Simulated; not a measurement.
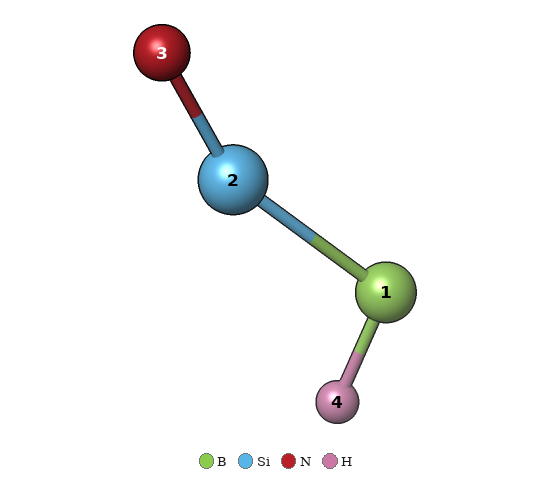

Numbered structure. Charge −1, singlet. The geometry was computed by an optimisation with PBE0-D4/def2-TZVPD. No frequency run is at hand to confirm it as a minimum.

Question: How are the neighbours of atom 1 arranged?

Answer: B1 has 2 neighbours (Si2 at 2.00, H4 at 1.22 Å); the arrangement is bent.

Question: Describe the coordination of atom 2.

Answer: Si2 has 2 neighbours (B1 at 2.00, N3 at 1.59 Å); the arrangement is bent.

Time and hardware: the PBE0-D4/def2-TZVPD run behind this (4 atoms in its input) took 11 s on 2 threads of Arm Neoverse V2. The host was shared, and the program was a development build.
